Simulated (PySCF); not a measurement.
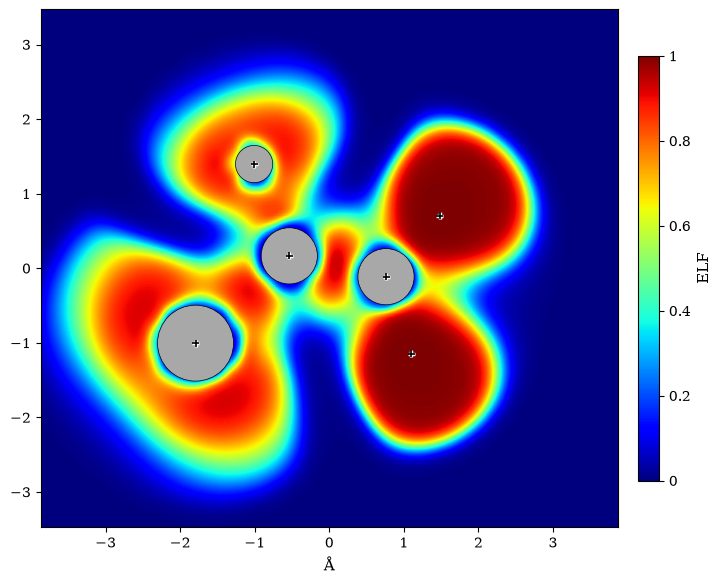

The electron localisation function on a plane through atoms (crosses mark nuclei in the plane; grey discs cover the cores).

Theory: PBE0/pcSseg-1, SCF density, gas phase, non-relativistic in PySCF 2.14.0.

Candidates:
A. C₆H₁₃OP
B. C₆H₁₀N₄Si (SMILES C[Si](C)(C)c1[nH]nnc1C#N)
C. C₂H₂ClF (SMILES C=C(F)Cl)

Which candidate gave the map?

Answer. Candidate C: C₂H₂ClF on the molecular plane, which holds C, F, Cl and H. C–F (1.32 Å): the ELF peaks at about 0.85 between the atoms: a polar covalent bond. C–C (1.33 Å): the ELF peaks at about 0.95 between the atoms; a short, multiple covalent bond.

Cost: 3 timed runs behind this (PBE0/pcSseg-1 NMR shielding; inputs of 6 to 21 atoms) needed 5.2 to 69 s of wall time each, on one thread of Arm Neoverse V1 or Arm Neoverse V2. The hosts were shared with other jobs.
